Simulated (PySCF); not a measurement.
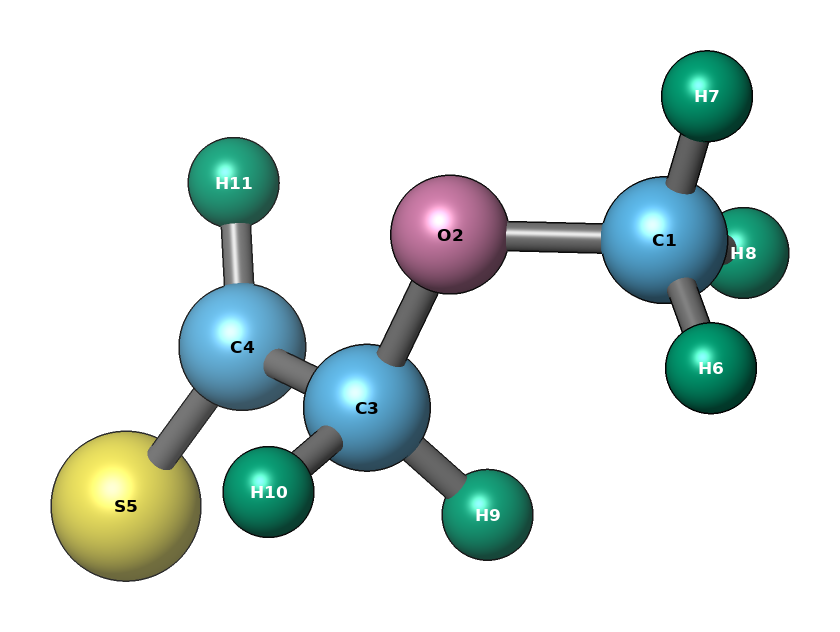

Geometry: an image of a reaction path computed with GFN2-xTB, not a minimum. Electric field gradients from the ground-state density, B3LYP/pcJ-1 (PySCF 2.14.0), non-relativistic apart from any core potentials.

Give the largest field-gradient component, the quadrupole coupling constant and the asymmetry for 17O at O2 (Q = −25.6 mb), 33S at S5 (Q = −67.81 mb), 2H at H6 (Q = 2.86 mb), 2H at H7 (Q = 2.86 mb).

```json
{"atom": "O2", "V_zz (a.u.)": "2.051", "e²qQ/h (MHz)": "−12.34", "η": "1.00"}
{"atom": "S5", "V_zz (a.u.)": "−2.989", "e²qQ/h (MHz)": "47.6", "η": "0.34"}
{"atom": "H6", "V_zz (a.u.)": "0.282", "e²qQ/h (MHz)": "0.189", "η": "0.08"}
{"atom": "H7", "V_zz (a.u.)": "0.296", "e²qQ/h (MHz)": "0.199", "η": "0.07"}
```

The B3LYP/pcJ-1 indirect spin-spin coupling run behind this (11 atoms in its input) took 17 s of wall time on one thread of Arm Neoverse V1, with a peak memory of 0.85 GiB. The host was shared with other jobs.
